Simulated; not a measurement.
# Neighbours in YC, shell by shell

YC (space group Fm3̄m, No. 225); a = 5.033 Å. This is the relaxed structure, by PBEsol.

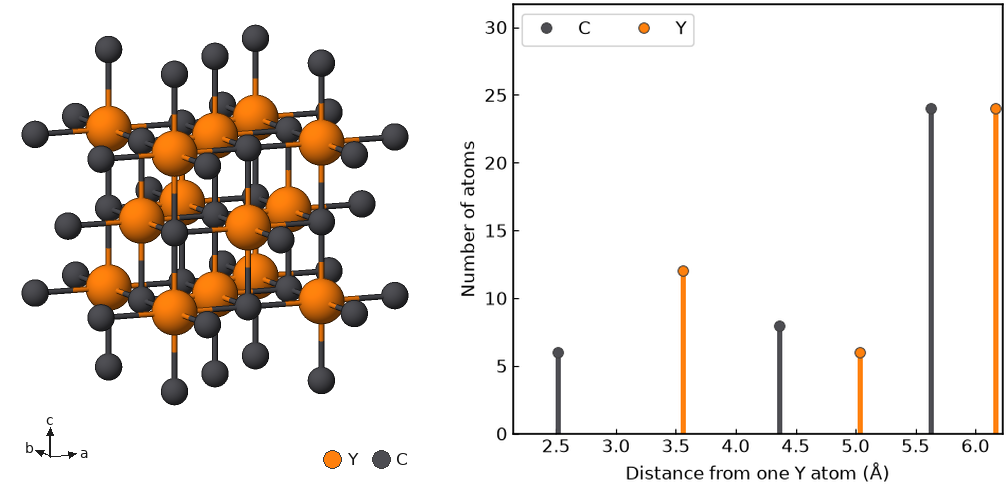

Counting outward from one Y, the atoms come in shells: 6 C at 2.52 Å, 12 Y at 3.56 Å, 8 C at 4.36 Å and 6 Y at 5.03 Å. These are the distances at which a pair distribution function of the crystal peaks. The nearest other Y atoms lie 3.56 Å away, 1.41 times as far as the first shell.

| distance (Å) | element | atoms |
| --- | --- | --- |
| 2.516 | C | 6 |
| 3.559 | Y | 12 |
| 4.358 | C | 8 |
| 5.033 | Y | 6 |
| 5.627 | C | 24 |
| 6.164 | Y | 24 |

The structure was constructed for the calculation and doesn't come from an experiment.

Run time: 20 s on 4 threads of Arm Neoverse N1, shared host (cell relaxation, PBEsol, YC, 2 atoms, k-mesh 12×12×12, cutoff 1115.7 eV).
